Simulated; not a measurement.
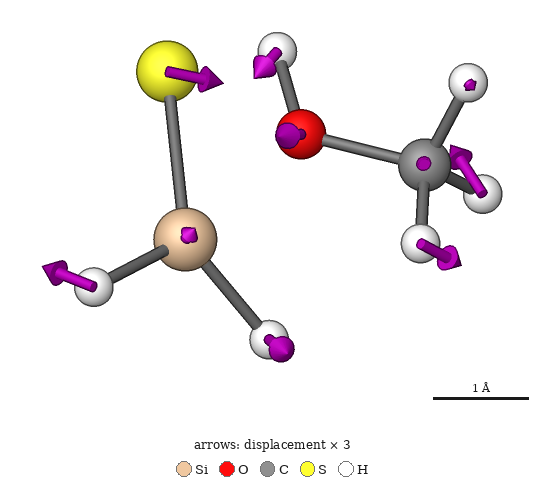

A constrained relaxation of CH₆OSSi. The starting structure is drawn; purple arrows show the displacements, magnified 3 times. The two geometries are superimposed by the best rigid fit.

Style: ball-and-stick. Shown at a tilt.

The reaction that was planned forms O2–H5 and breaks Si1–O2, S4–H5 (atoms numbered from 1 in input order).

These are results of RKS PBE0-D4/def2-SVP, not measurements. Settings: held fixed: the distance between atoms 2 (O) and 5 (H), the distance between atoms 1 (Si) and 2 (O), the distance between atoms 4 (S) and 5 (H), counting from 1; force threshold 0.08 eV/Å; at most 120 steps.

> What happened in the run?

The largest move after the best rigid fit is that of an H atom, 0.26 Å. Largest moves by element: H 0.26 Å, S 0.22 Å, O 0.20 Å, Si 0.07 Å, C 0.05 Å. Some distances before and after: H–Si 2.229 → 2.068 Å, H–Si 1.451 → 1.488 Å, C–O 1.394 → 1.413 Å, C–H 1.094 → 1.100 Å. Bond angles that change, for instance: C–O–H 122.2° → 114.0°. The optimiser took 8 steps. The run took about 50 core-seconds on a shared host.
